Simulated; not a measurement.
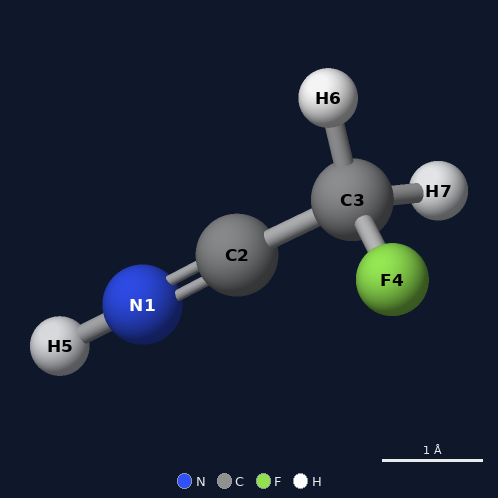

Source: calculation with the program.

The atoms are numbered. State: charge +1, singlet. Geometry: atoms displaced at random (about 0.015 Å) from a stationary point of GFN2-xTB.

Estimate the angles C2–N1–H5, N1–C2–C3, C2–C3–F4, C2–C3–H6, C2–C3–H7, F4–C3–H6, F4–C3–H7, H6–C3–H7.

```
   angle  degrees
C2–N1–H5    179.0
N1–C2–C3    177.3
C2–C3–F4    109.9
C2–C3–H6    109.4
C2–C3–H7    111.0
F4–C3–H6    109.2
F4–C3–H7    108.6
H6–C3–H7    108.6
```

Timing: the CCSD(T)/def2-TZVPP run behind this (7 atoms in its input) took 1.8 min (wall time) on 4 threads (processor not recorded). The program was a development build.
